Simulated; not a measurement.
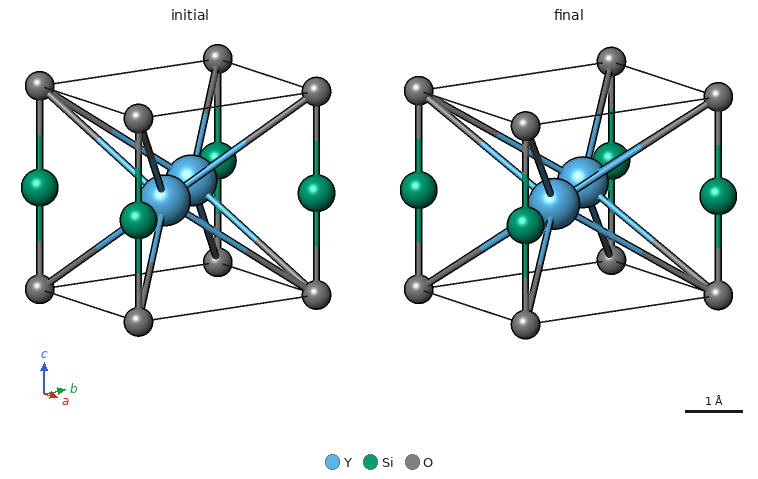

The structure of solid Y2SiO (a generated structure, set up in P6/mmm) (coarse preliminary run) before (left) and after (right) a relaxation, at one scale.

Style: ball-and-stick. Shown: the cell of the calculation, slightly off an axis.

Level of theory: DFT PBE, scalar-relativistic, plane waves, PAW. Settings: plane-wave cutoff 420 eV; k-point mesh 6 × 6 × 6; occupations gaussian; smearing width 0.1 eV; no spin polarisation; cell and atoms relaxed; force threshold 0.04 eV/Å; at most 70 steps.

### Summarise the run.

Over 4 accepted moves (6 points after the start) the energy falls by 0.446 eV per cell of the calculation. All forces vanish by symmetry, so only the cell relaxes. Pressure: 8.26 GPa at the start and 0.09 GPa at the end. The SCF was repeated twice at an unchanged geometry on a basis and grid sized afresh for the cell, which shifted the energy by 29.0 meV per cell of the calculation at most. No atom moves by more than 0.005 Å relative to the cell. Cell: a = b 4.990 → 5.400 Å (+8.2 %), c 3.646 → 3.559 Å (−2.4 %). Volume +14.3 %. Among the contacts that change: Y–Y 2.881 → 3.118 Å, Si–Y 2.881 → 3.118 Å, O–Y 3.410 → 3.590 Å, Y–Y 3.646 → 3.559 Å. The space group stays P6/mmm (No. 191). Cost: 29 s on 1 thread of AMD EPYC (Zen 3) (shared host), peak memory 0.41 GiB.
